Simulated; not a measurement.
# ZrH2 (fluorite): exact exchange against the cheap answer (a further series), part 2 of 2

How far do hybrid functionals move ZrH2 (fluorite) from its cheap description, and at what price? This structure was made by substitution into a known type, so it needn't be the compound's stable form.

DFT at several levels, plane waves, PAW.

### Step 3. HSE06 form (fraction 0.4)

Contents of input.yaml:

```yaml
crystal:
  lattice:
    - [0.0, 2.4044520248, 2.4044520248]
    - [2.4044520248, 0.0, 2.4044520248]
    - [2.4044520248, 2.4044520248, 0.0]
  atoms:
    - { symbol: Zr, position: [0.0, 0.0, 0.0] }
    - { symbol: H, position: [0.25, 0.25, 0.25] }
    - { symbol: H, position: [0.75, 0.75, 0.75] }
basis:
  ecutwfc: 420
  ecutrho_ratio: 4
kpoints:
  mp_grid: { grid: [6, 6, 6] }
hamiltonian:
  xc: { preset: hse06, exx: { coeff: 0.4, omega: 0.20787 } }
scf:
  occupations: { method: gaussian, width: 0.05 }
  n_extra_bands: 10
output:
  forces: true
  stress: true
  eigenvalues: true
  populations: true
  dos: { projected: true, de: 0.02 }
```

Run with:

```bash
> dft run input.yaml --threads 4 --pin off --max-ram 6144MiB --backend cpu --events-out ev --progress --plain --runs-dir out
```

The program printed:

```text
Warning: output.stress: scf.convergence.dr2_threshold = 1e-7 eV (the SCF's general default) is looser than the 3e-10 eV advised for a printed stress (1e-10 eV for each atom of the cell: 3). What an SCF threshold leaves in a stress goes as its square root, and in the free energy as the threshold itself, and one threshold admits the most on a small cell: of the crystals measured, under no hybrid functional and no lock of the moments, on runs that ended without the residual-converged pass, on stresses that held no estimate of that error, the worst erred by over 100 MPa in a component at 1e-7 eV an atom and by under 5 at 1e-10. Set scf.convergence.dr2_threshold to 3e-10 eV or tighter. The threshold is an SCF's pass mark: one that does not reach it within its budget of iterations ends unconverged, or closes short of it on a stop that the run arms, and scf.convergence.dr2_threshold's page says what that costs each kind of run
Warning: output.stress: scf.exx.energy_threshold = 1e-6 eV is looser than the 3e-8 eV advised for a stress under a hybrid functional (1e-8 eV for each atom of the cell: 3). Every SCF of the exchange loop can meet its threshold on dr2 while the loop round them stops early: no threshold on dr2 bounds what that leaves in the stress. Set scf.exx.energy_threshold to 3e-8 eV or tighter. The threshold is the loop's pass mark: a loop that does not reach it within its budget of cycles ends unconverged, and scf.exx.energy_threshold's page has the law
Warning: RAYON_NUM_THREADS=4 ignored (pool sized by the plan → 4); use --threads N
scf.n_extra_bands = 10 over 7 filled bands (N_el = 14.0): the run solves 17 bands
Engine: dft, x86_64-unknown-linux-gnu
Pseudopotentials: kind: paw
Pseudopotential: Zr, paw, valence charge 12, recommended cutoff 420 eV (normal), Zr.paw
Pseudopotential: H, paw, valence charge 1, recommended cutoff 420 eV (normal), H.paw
Functional definition: unnamed
  parameter a_1 = 0.4
  parameter omega_1 = 0.20787/angstrom
  exchange = pbe_x + (-a_1)*pbe_x_sr(omega_1) + a_1*exact_x_sr(omega_1)
  correlation = pbe_c
Crystal: 3 atoms, lattice volume = 27.802 Å³
Basis set: ecut = 420 eV, 537 PW (Γ), exchange–correlation on 48×48×48 points (8 copies of the dense FFT grid, shifted against one another)
Bands: 17, of which v1, the nominal top of the filled ones, is band 7 counted from 1 (6 counted from 0)
Symmetry: 48 space group operations
Space group: Fm-3m (ITA 225), of the structure as read, at distance tolerance 3.0e-5 Å
k-points: 16 of 216
Non-local potential: Zr, projectors of the file, l = 0: 3, l = 1: 2, l = 2: 2, l = 3: 2
Non-local potential: H, projectors of the file, l = 0: 2, l = 1: 1
PAW form: soft (Blöchl's): semilocal exchange-correlation on the pseudo side does not see the compensation charge
PAW frozen core: Zr, regenerated for the run's functional, and the local potential with it (the file was generated under x = pbe(κ = 0.804, μ = 0.2195149727645171), c = pbe(β = 0.06672455060314922))
PAW one-centre angular grid: Zr, 590 points (default); XC on 64 Gauss nodes
PAW one-centre angular grid: H, 110 points (default); XC on 64 Gauss nodes
Initial density: superposition of atomic densities (neutral atoms: chi_scale 0, normalization atom), corrected by the library's trained network
Initial wavefunctions: pseudopotential atomic-orbital guess
Functional: x = pbe(κ = 0.804, μ = 0.2195149727645171), c = pbe(β = 0.06672455060314922), warm-up for x = pbe(κ = 0.804, μ = 0.2195149727645171) + 0.4 (exact − pbe) at short range (hse, ω = 0.20787 Å⁻¹), c = pbe(β = 0.06672455060314922)
SCF iter   1: F=—  HF=-4217.287000 eV  |F-HF|=—  |Δ(HF+E_count)|=         —  Δρ=3.12e-3  dr2=2.43e-3  ethr=1.77e-3  ⟨swp⟩=8.5  Hψ=1270  notcnv=0
preconditioner: auto → none  [metal: Δε(μ)=0.016 eV  Ē_g=13.624 eV  σ=0.050 eV  W_gap=0.18  n_scr=8 (ndim 8)  ℏωp=17.3 eV  f_vac=0.000  D(μ)=3.26/eV (n_scr^D=58)  sad-step TF]
SCF iter   2: F=—  HF=-4217.287234 eV  |F-HF|=—  |Δ(HF+E_count)|=   2.34e-4  Δρ=1.87e-3  dr2=1.00e-3  ethr=1.74e-5  ⟨swp⟩=2.8  Hψ=479  notcnv=0  defer=6
iter 3 solved again at ethr=5.73e-8 eV; its pass at ethr=7.15e-6 eV (dr2=8.02e-6 eV) is discarded
SCF iter   3: F=—  HF=-4217.287216 eV  |F-HF|=—  |Δ(HF+E_count)|=   1.81e-5  Δρ=2.36e-4  dr2=9.00e-6  ethr=5.73e-8  ⟨swp⟩=3.1  Hψ=905  notcnv=0
SCF iter   4: F=—  HF=-4217.287219 eV  |F-HF|=—  |Δ(HF+E_count)|=   3.10e-6  Δρ=6.68e-5  dr2=1.63e-6  ethr=5.73e-8  ⟨swp⟩=2.5  Hψ=402  notcnv=0
SCF iter   5: F=—  HF=-4217.287218 eV  |F-HF|=—  |Δ(HF+E_count)|=   6.65e-7  Δρ=1.28e-5  dr2=2.01e-8  ethr=1.16e-8  ⟨swp⟩=2.6  Hψ=404  notcnv=0
SCF iter   6: F=-4217.287218 eV  HF=-4217.287218 eV  |F-HF|=1.91e-10  |Δ(HF+E_count)|=   4.04e-9  Δρ=1.70e-6  dr2=2.72e-10  ethr=1.43e-10  ⟨swp⟩=3.0  Hψ=483  notcnv=0
SCF 1 converged in 6 iterations: F = -4217.287218 eV  dr2 = 2.72e-10
Initial density: handed on by an earlier stage of this run
Initial wavefunctions: those handed on with the density
Functional: x = pbe(κ = 0.804, μ = 0.2195149727645171) + 0.4 (exact − pbe) at short range (hse, ω = 0.20787 Å⁻¹), c = pbe(β = 0.06672455060314922)
Exchange kernel: α = 0.4000, screened, ω = 0.2079 Å⁻¹, Wigner–Seitz truncation, v(0) = 1044.5942 eV·Å³, q-mesh 6×6×6, nearest image of the exchange supercell L = 20.40 Å, pair-density grid 15×15×15, without the augmentation charges, whose exchange is taken in its separable form by FFT convolution over the k-point mesh (sized by the pseudopotential files, 20×20×20 at the most), smooth part of the exact exchange by density-matrix convolution
Frozen-core exchange: fock
iter 1 solved again at ethr=3.63e-4 eV; its pass at ethr=1.00e-1 eV (dr2=5.08e-2 eV) is discarded
SCF iter   1: F=—  HF=-4221.239406 eV  |F-HF|=—  |Δ(HF+E_count)|=         —  Δρ=1.09e-2  dr2=5.77e-2  ethr=3.63e-4  ⟨swp⟩=3.4  Hψ=1174  notcnv=0
preconditioner: auto → none  [insulator: Δε(μ)=0.076 eV  Ē_g=16.055 eV  σ=0.050 eV  W_gap=0.72  n_scr=8 (ndim 8)  ℏωp=17.3 eV  f_vac=0.000  D(μ)=1.88/eV (n_scr^D=14)]
SCF iter   2: F=—  HF=-4221.229964 eV  |F-HF|=—  |Δ(HF+E_count)|=   9.44e-3  Δρ=3.33e-3  dr2=3.97e-3  ethr=3.63e-4  ⟨swp⟩=3.0  Hψ=605  notcnv=0
SCF iter   3: F=—  HF=-4221.230059 eV  |F-HF|=—  |Δ(HF+E_count)|=   9.50e-5  Δρ=1.47e-3  dr2=3.57e-4  ethr=2.07e-5  ⟨swp⟩=3.0  Hψ=457  notcnv=0
SCF iter   4: F=-4221.230200 eV  HF=-4221.230202 eV  |F-HF|=1.49e-6  |Δ(HF+E_count)|=   1.42e-4  Δρ=1.84e-4  dr2=7.12e-6  ethr=1.60e-6  ⟨swp⟩=3.0  Hψ=436  notcnv=0
SCF 2 stopped early in 4 iterations: F = -4221.230200 eV  dr2 = 7.12e-6
hybrid outer 1: dexx = +1.859e-2 eV, tail = 3.55e-5 eV
Exchange kernel: α = 0.4000, screened, ω = 0.2079 Å⁻¹, Wigner–Seitz truncation, v(0) = 1044.5942 eV·Å³, q-mesh 6×6×6, nearest image of the exchange supercell L = 20.40 Å, pair-density grid 15×15×15, without the augmentation charges, whose exchange is taken in its separable form by FFT convolution over the k-point mesh (sized by the pseudopotential files, 20×20×20 at the most), smooth part of the exact exchange by density-matrix convolution
Frozen-core exchange: fock
SCF iter   1: F=—  HF=-4221.230113 eV  |F-HF|=—  |Δ(HF+E_count)|=         —  Δρ=1.14e-4  dr2=1.47e-6  ethr=1.27e-6  ⟨swp⟩=4.5  Hψ=764  notcnv=0
preconditioner: auto → none  [insulator: Δε(μ)=0.176 eV  Ē_g=16.012 eV  σ=0.050 eV  W_gap=0.99  n_scr=8 (ndim 8)  ℏωp=17.3 eV  f_vac=0.000  D(μ)=0.15/eV (n_scr^D=0)]
SCF iter   2: F=—  HF=-4221.230113 eV  |F-HF|=—  |Δ(HF+E_count)|=   5.70e-7  Δρ=6.39e-5  dr2=3.58e-7  ethr=9.09e-9  ⟨swp⟩=3.0  Hψ=446  notcnv=0
SCF iter   3: F=-4221.230113 eV  HF=-4221.230113 eV  |F-HF|=2.28e-9  |Δ(HF+E_count)|=   8.92e-8  Δρ=6.93e-6  dr2=7.74e-9  ethr=2.48e-9  ⟨swp⟩=2.4  Hψ=403  notcnv=0  defer=4
SCF 3 converged in 3 iterations: F = -4221.230113 eV  dr2 = 7.74e-9
  Residual-converged pass: ⟨swp⟩=3.0  Hψ=499  notcnv=0  max |occ|·‖R‖ = 2.2e-6 eV (tolerance 2.4e-6 eV)  dr2=7.36e-9  dr2_onsite=6.47e-10  max |Δocc| = 1.4e-11
hybrid outer 2: dexx = +1.470e-6 eV, tail = 4.19e-8 eV, Δε = 3.47e-3 eV (about 1.36e-4 eV left of the loop's levels)
hybrid SCF converged: 2 outer / 7 inner (+6 warm-up), last move |dexx| = 1.47e-6 eV, tail = 4.19e-8 eV
Stability not checked: this state was not tested for a lower state beside it, because the functional holds exact exchange (a hybrid, or Hartree-Fock), whose exchange loop this test does not read (fock_operator; see scf.lower_state_search)
Free energy (F): -4221.230114 eV
Frozen-core exchange: fock
Harris-Foulkes:  -4221.230114 eV  (|F-HF|=2.28e-9)
Internal energy: -4221.229927 eV  (E = F + TS)
E sigma→0 (E₀):  -4221.230020 eV
Entropy (-TS):   -0.000186 eV (-0.062 meV/atom)
Fermi energy:    13.265949 eV
--- Per-component energies (eV) ---
  E_band       = -150.312862
  E_kinetic    = 361.167610
  E_local      = -661.220479  (includes V_loc(G=0)·N_el)
  E_nonlocal   = 79.855758
  E_hartree    = 201.761977
  E_xc         = -124.351001
  E_vxc        = -146.149025  (∫ρ·V_xc dr)
  E_exx        = -56.070973  (= α·E_x^exact, valence–valence)
  E_paw        = -2958.643689  (= ΣΔE_a)
  E_vpaw       = -75.347215  (= ΣTr[D̂ρ^β])
  E_aug_tail   = -0.002631  (compensation charges beyond the density's cutoff)
  E_ewald      = -1063.095108
  E_core_change = -0.631399  (= ΣΔE_core)
  E_smearing   = -0.000186  (= −TS)
  E_closure    = 0.000009  (closes the sum)
  Σ components = -4221.230114   (vs F -4221.230114, Δ=0.00e0)
--- Forces (eV/Å), atoms counted from 1 ---
  atom   1  Zr    -0.00000000     0.00000000     0.00000000
  atom   2  H     -0.00000000    -0.00000000     0.00000000
  atom   3  H      0.00000000     0.00000000     0.00000000
  max |Σ_I F_I| component: 7.23e-20 eV/Å
--- Stress (GPa, compression-positive) ---
       -4.307019       0.000000       0.000000
        0.000000      -4.307019      -0.000000
       -0.000000      -0.000000      -4.307019
  P = ⅓ Tr σ = -4.3070 GPa (-43.070 kbar)
--- Band table (eV; the first three rows and the last of 16) ---
  k-point 0: bands = ["-42.3622", "-17.8483", "-17.8483", "-17.8483", "0.8609", "10.6662", "13.0419", "13.0419", "13.0419", "15.9340", "15.9340", "24.9052", "26.1871", "26.1871", "26.1871", "35.6518", "35.6518"]
  k-point 1: bands = ["-42.3377", "-18.0664", "-17.8705", "-17.8705", "1.6285", "8.3377", "13.3541", "13.3541", "15.6304", "15.6304", "16.1467", "22.1791", "27.7225", "27.7225", "28.0920", "32.1693", "32.1693"]
  k-point 2: bands = ["-42.2881", "-18.4826", "-17.9135", "-17.9135", "3.1211", "6.7500", "13.1778", "13.1778", "16.4686", "16.4686", "18.0823", "21.9080", "24.4470", "27.6938", "27.6938", "31.1441", "31.1441"]
  k-point 15: bands = ["-42.2308", "-18.5180", "-18.2373", "-18.1110", "5.1267", "6.1300", "9.4284", "15.2039", "17.9498", "18.5837", "19.8004", "20.4483", "23.6974", "25.3925", "28.6280", "30.4284", "33.6169"]
--- Löwdin populations: 3 sites ---
  site symbol       q [e]
     0     Zr     11.5179
     1      H      1.2003
     2      H      1.2003
  spilling = 0.005814 (of n_electrons = 14.000000)
```

It took 6.2 s on 4 threads of Intel Xeon Platinum 8488C (Sapphire Rapids), shared host; peak memory 0.94 GiB.

Read off: volume 9.267 Å³/atom, pressure -4.31 GPa, metallic.

Counts of states by energy window, in eV from the Fermi level:

| from | to | total | Zr 4d | H 1s |
| --- | --- | --- | --- | --- |
| -7 | -6 | 0.67 | 0.22 | 0.42 |
| -6 | -5 | 0.12 | 0.05 | 0.07 |
| -5 | -4 | 0.05 | 0.03 | 0.02 |
| -4 | -3 | 0.41 | 0.37 | 0.02 |
| -3 | -2 | 0.57 | 0.52 | 0.01 |
| -2 | -1 | 0.53 | 0.49 | 0.01 |
| -1 | 0 | 0.41 | 0.39 | 0.00 |
| 0 | 1 | 1.02 | 0.99 | 0.00 |
| 1 | 2 | 1.02 | 0.93 | 0.02 |
| 2 | 3 | 0.89 | 0.82 | 0.02 |
| 3 | 4 | 1.34 | 1.18 | 0.07 |
| 4 | 5 | 1.54 | 1.29 | 0.10 |
| 5 | 6 | 0.64 | 0.35 | 0.13 |

Below -7 eV the file holds 2.9 more states, down to its end at -10 eV.

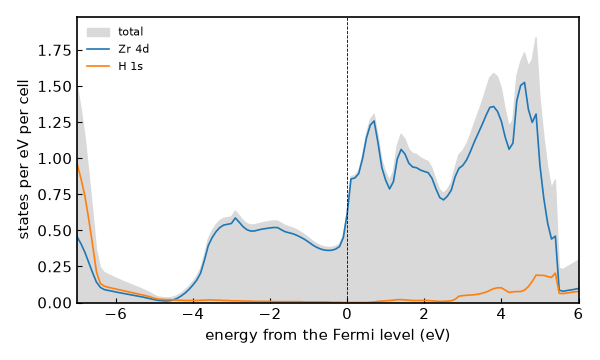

Total and projected density of states, in bins of 0.1 eV; the range shown is -7 to 6 eV.

The projection uses the shells of the potentials' files: it has no valence p orbitals on Zr, so such weight is missing from the shares.

### Step 4. The sweep

The summary covers parts 1 to 2.

| level | exact exchange | gap on the mesh (eV) | change of gap (eV) | pressure (GPa) | wall time | CPU time |
| --- | --- | --- | --- | --- | --- | --- |
| PBE (earlier series) | 0.00 | metal | 0 | -0.1 | 0.29 s | 0.65 s |
| PBE0 form (fraction 0.4) | 0.40 | metal | 0 | -4.4 | 7.8 s | 26 s |
| HSE06 form (fraction 0.4) | 0.40 | metal | 0 | -4.3 | 6.2 s | 20 s |

Changes count from PBE. Times are on 4 threads of Intel Xeon Platinum 8488C (Sapphire Rapids), shared host; the hybrid runs also made densities of states.

Every hybrid shown leaves the cell metallic on this mesh. The pressure spans -4.4 to -0.1 GPa, negative where a level wants a smaller cell on this coarse mesh, whose own error is in all of them. «metal» means no gap on the mesh; bands that overlap can still move apart without opening one. The median run with exact exchange took 35 times the CPU time of the cheap one. Gaps are over this coarse mesh alone, and total energies of different levels can't be compared. The program warned that the SCF threshold is loose for the stress of this hybrid run. For a metal under a hybrid functional this mesh is coarse.
